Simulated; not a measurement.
**Single-point calculation of HfOs**

- system: HfOs (Pm-3m, 2 atoms in the cell)
- method: DFT PBE, scalar-relativistic, plane waves, PAW, no spin polarisation

It belongs to a series of runs on one base structure; here: states of the whole zone by energy, transport at constant relaxation time. Figures and captions count atoms from 1; the log counts them from 0 in places.

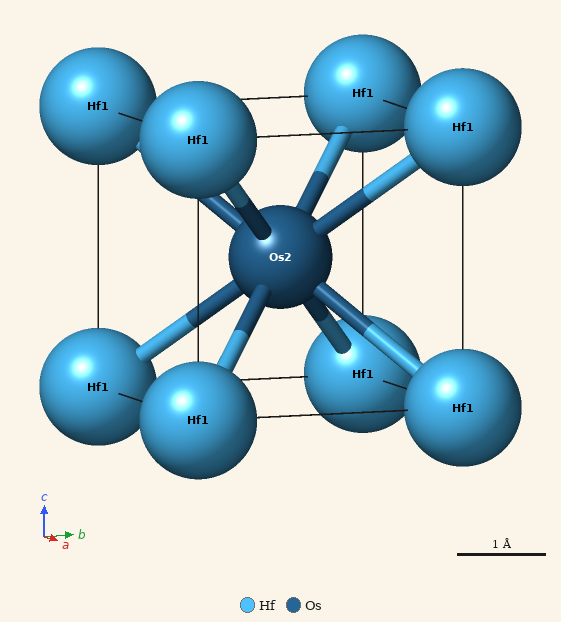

Fig. 1: The structure as given in the input (ball-and-stick view of the cell of the calculation, seen slightly off an axis; atoms are numbered from 1 in the order of the input). An atom can appear more than once, as a periodic image.

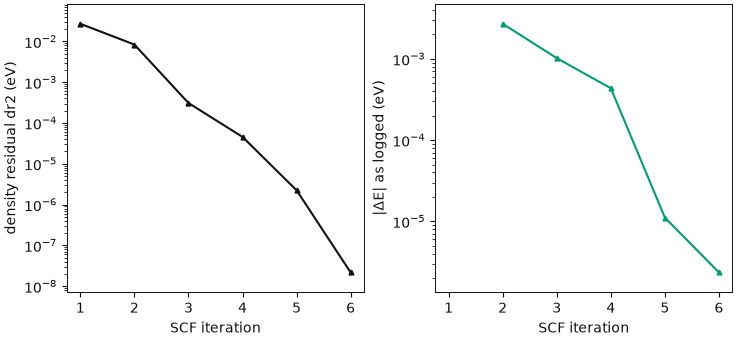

Fig. 2: Convergence of the self-consistent field: density residual dr2 and size of the energy change against the SCF iteration. The residual falls at every step.

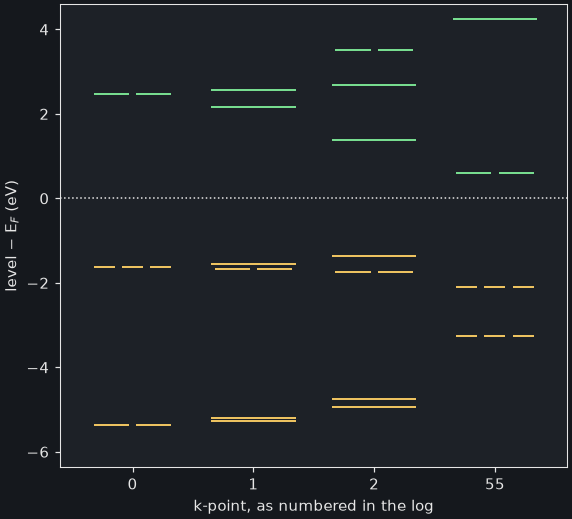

Fig. 3: Kohn–Sham levels near the Fermi level (dotted) at the few k-points that the log prints; levels within 0.02 eV of each other stand side by side. The system is metallic on the full mesh.

The input that produced these results follows, with the program's output.

Input file
```yaml
crystal:
  lattice:
    - [3.2390018772, 0.0, 0.0]
    - [0.0, 3.2390018772, 0.0]
    - [0.0, 0.0, 3.2390018772]
  atoms:
    - { symbol: Hf, position: [0.0, 0.0, 0.0] }
    - { symbol: Os, position: [0.5, 0.5, 0.5] }
basis:
  ecutwfc: 420
  ecutrho_ratio: 4
kpoints:
  mp_grid: { grid: [10, 10, 10] }
hamiltonian:
  xc: pbe
scf:
  occupations: { method: gaussian, width: 0.05 }
output:
  forces: true
  stress: true
  eigenvalues: true
  states_by_energy: { minimum_broadening: 0.025 }
```

Launch command:
```bash
dft run input.yaml --threads 4 --pin off --max-ram 9216MiB --backend cpu --events-out ev --progress --plain --runs-dir out
```

Log
```
Engine: dft, aarch64-unknown-linux-gnu
Pseudopotentials: kind: paw
Pseudopotential: Hf, paw, valence charge 26, recommended cutoff 420 eV (normal), Hf.paw
Pseudopotential: Os, paw, valence charge 16, recommended cutoff 420 eV (normal), Os.paw
Functional definition: PBE
  parameter kappa = 0.804
  parameter beta = 0.06672455060314922
  exchange = pbe_x(kappa = kappa, mu = beta*pi^2/3)
  correlation = pbe_c(beta = beta)
Crystal: 2 atoms, lattice volume = 33.981 Å³
Basis set: ecut = 420 eV, 691 PW (Γ), exchange–correlation on 48×48×48 points (8 copies of the dense FFT grid, shifted against one another)
Bands: 26, of which v1, the nominal top of the filled ones, is band 21 counted from 1 (20 counted from 0)
Symmetry: 48 space group operations
Space group: Pm-3m (ITA 221), of the structure as read, at distance tolerance 3.2e-5 Å
k-points: 56 of 1000
Non-local potential: Hf, projectors of the file, l = 0: 3, l = 1: 2, l = 2: 2, l = 3: 3
Non-local potential: Os, projectors of the file, l = 0: 3, l = 1: 2, l = 2: 2, l = 3: 1
PAW form: soft (Blöchl's): semilocal exchange-correlation on the pseudo side does not see the compensation charge
PAW one-centre angular grid: Hf, 590 points (default); XC on 64 Gauss nodes
PAW one-centre angular grid: Os, 590 points (default); XC on 64 Gauss nodes
Initial density: superposition of atomic densities (neutral atoms: chi_scale 0, normalization atom), corrected by the library's trained network
Initial wavefunctions: pseudopotential atomic-orbital guess
Functional: x = pbe(κ = 0.804, μ = 0.2195149727645171), c = pbe(β = 0.06672455060314922)
SCF iter   1: F=—  HF=-27107.219004 eV  |F-HF|=—  |Δ(HF+E_count)|=         —  Δρ=6.16e-3  dr2=2.70e-2  ethr=1.77e-3  ⟨swp⟩=5.0  Hψ=5277  notcnv=0
preconditioner: auto → Resta (q_TF=auto, 2.826 Å⁻¹)  ε∞=6.6  [insulator: Δε(μ)=0.087 eV  Ē_g=15.181 eV  σ=0.050 eV  W_gap=0.64  n_scr=18 (ndim 8)  ℏωp=36.0 eV  f_vac=0.000  D(μ)=0.68/eV (n_scr^D=0)  ε∞_Penn≈6.6]
SCF iter   2: F=—  HF=-27107.216304 eV  |F-HF|=—  |Δ(HF+E_count)|=   2.70e-3  Δρ=3.41e-3  dr2=8.35e-3  ethr=6.44e-5  ⟨swp⟩=1.1  Hψ=1911  notcnv=0
SCF iter   3: F=—  HF=-27107.215281 eV  |F-HF|=—  |Δ(HF+E_count)|=   1.02e-3  Δρ=7.63e-4  dr2=3.09e-4  ethr=1.99e-5  ⟨swp⟩=2.0  Hψ=2044  notcnv=0  defer=4
SCF iter   4: F=—  HF=-27107.214848 eV  |F-HF|=—  |Δ(HF+E_count)|=   4.34e-4  Δρ=3.99e-4  dr2=4.55e-5  ethr=7.37e-7  ⟨swp⟩=2.2  Hψ=2526  notcnv=0  defer=4
SCF iter   5: F=—  HF=-27107.214837 eV  |F-HF|=—  |Δ(HF+E_count)|=   1.11e-5  Δρ=1.12e-4  dr2=2.24e-6  ethr=1.08e-7  ⟨swp⟩=2.0  Hψ=2526  notcnv=0  defer=4
SCF iter   6: F=-27107.214834 eV  HF=-27107.214834 eV  |F-HF|=3.76e-9  |Δ(HF+E_count)|=   2.35e-6  Δρ=1.12e-5  dr2=2.17e-8  ethr=2.38e-10  ⟨swp⟩=6.9  Hψ=7724  notcnv=0
SCF 1 converged in 6 iterations: F = -27107.214834 eV  dr2 = 2.17e-8
  greatest PAW one-centre occupation: 1.000 electrons in one spin orbital (limit 2), on the Os atom at site 1 (counted from 0), in its partial waves of l = 0
NSCF: frozen V_eff on 8 k-points
SCF converged after 6 iterations
Free energy (F): -27107.214834 eV
Harris-Foulkes:  -27107.214834 eV  (|F-HF|=3.76e-9)
Internal energy: -27107.213930 eV  (E = F + TS)
E sigma→0 (E₀):  -27107.214382 eV
Entropy (-TS):   -0.000905 eV (-0.452 meV/atom)
Fermi energy:    23.855847 eV
--- Per-component energies (eV) ---
  E_band       = 46.343944
  E_kinetic    = 989.052499
  E_local      = -5606.293997  (includes V_loc(G=0)·N_el)
  E_nonlocal   = -1245.229297
  E_hartree    = 2625.407490
  E_xc         = -568.223229
  E_vxc        = -552.081412  (∫ρ·V_xc dr)
  E_paw        = -15940.791998  (= ΣΔE_a)
  E_vpaw       = 1210.088438  (= ΣTr[D̂ρ^β])
  E_aug_tail   = -0.000044  (compensation charges beyond the density's cutoff)
  E_ewald      = -7361.135354
  E_smearing   = -0.000905  (= −TS)
  E_closure    = 0.000000  (closes the sum)
  Σ components = -27107.214834   (vs F -27107.214834, Δ=0.00e0)
--- Forces (eV/Å), atoms counted from 1 ---
  atom   1  Hf    -0.00000000     0.00000000     0.00000000
  atom   2  Os     0.00000000    -0.00000000     0.00000000
  max |Σ_I F_I| component: 2.95e-29 eV/Å
--- Stress (GPa, compression-positive) ---
        4.223623       0.000000       0.000000
        0.000000       4.223623       0.000000
        0.000000       0.000000       4.223623
  P = ⅓ Tr σ = 4.2236 GPa (42.236 kbar)
--- Band table (eV; the first three rows and the last of 56) ---
  k-point 0: bands = ["-62.1395", "-37.9492", "-21.5639", "-21.5639", "-21.5639", "-6.5103", "-6.5103", "-6.5103", "12.1301", "12.1301", "12.1301", "12.1422", "12.1422", "12.1422", "12.1538", "14.7977", "18.4862", "18.4862", "22.2204", "22.2204", "22.2204", "26.3314", "26.3314", "29.8768", "29.8768", "29.8768"]
  k-point 1: bands = ["-62.1392", "-37.9478", "-21.5716", "-21.5629", "-21.5629", "-6.5509", "-6.5095", "-6.5095", "12.1272", "12.1312", "12.1312", "12.1378", "12.1427", "12.1427", "12.1519", "15.0277", "18.5957", "18.6560", "22.1893", "22.1893", "22.2927", "26.0257", "26.4229", "28.7916", "28.7916", "29.6960"]
  k-point 2: bands = ["-62.1386", "-37.9443", "-21.5917", "-21.5602", "-21.5602", "-6.6558", "-6.5074", "-6.5074", "12.1197", "12.1267", "12.1320", "12.1320", "12.1463", "12.1463", "12.1471", "15.6882", "18.9146", "19.0958", "22.1208", "22.1208", "22.4948", "25.2369", "26.5417", "27.3574", "27.3574", "29.2225"]
  k-point 55: bands = ["-62.1317", "-37.9020", "-21.6330", "-21.6330", "-21.6330", "-6.8315", "-6.8315", "-6.8315", "12.1215", "12.1256", "12.1256", "12.1256", "12.1581", "12.1581", "12.1581", "20.6024", "20.6024", "20.6024", "21.7637", "21.7637", "21.7637", "24.4465", "24.4465", "28.0982", "30.1570", "30.1570"]
```

Results in brief

```json
{"quantity": "outcome", "value": "converged"}
{"quantity": "space group (tolerance 0.01 Å)", "value": "Pm-3m (221)"}
{"quantity": "electrons treated", "value": "42"}
{"quantity": "free energy", "value": "−27107.2148 eV"}
{"quantity": "Fermi energy", "value": "23.856 eV"}
{"quantity": "gap on the k-point mesh", "value": "none (metallic)"}
{"quantity": "pressure", "value": "4.22 GPa"}
{"quantity": "largest force (length of the vector)", "value": "under 0.001 eV/Å"}
{"quantity": "hardware", "value": "4 threads of Arm Neoverse V2, 24 GiB of memory available, shared host"}
{"quantity": "wall time", "value": "48 s (CPU time 3.1 min)"}
{"quantity": "peak memory", "value": "0.83 GiB"}
```

Spin–orbit coupling is left out, which matters for Hf and Os.
